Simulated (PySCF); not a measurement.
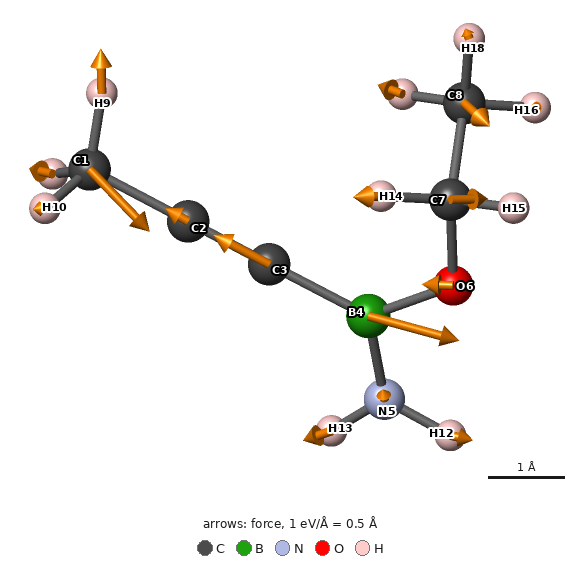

Starting geometry of C5H10BNO with the computed forces as orange arrows. Style: ball-and-stick. Shown at a tilt.

The start comes from GFN2-xTB. Its atoms were then displaced at random by about 0.01 Å.

All numbers below come from PBE0-D3(BJ)/def2-SVP geometry optimisation, gas phase in PySCF. 

Q: What follows when this structure is relaxed?

A: It isn't relaxed: the largest force vector, on the B atom, is 2.50 eV/Å. The final displacements have little in common with the starting forces (cosine between the two patterns 0.16). The largest move after the best rigid fit is that of an H atom, 0.19 Å. By element the largest moves are H 0.19 Å, C 0.12 Å, B 0.04 Å, O 0.04 Å, N 0.02 Å. Near-neighbour distances that change, for instance: B–C 1.486 → 1.546 Å, C–C 1.481 → 1.452 Å, B–O 1.396 → 1.368 Å, C–H 1.075 → 1.101 Å. Bond angles that change, for instance: H–C–H 111.9° → 107.9°, N–B–O 114.4° → 117.9°, C–C–H 108.1° → 110.9°. The energy falls by 4.27 kcal/mol in 6 geometry steps.

Time and hardware: the PBE0-D3(BJ)/def2-SVP geometry optimisation behind this (18 atoms in its input) took 80 s of wall time on one thread of Intel Xeon Platinum 8488C, with a peak memory of 0.66 GiB. The host was shared, so the time is rough.
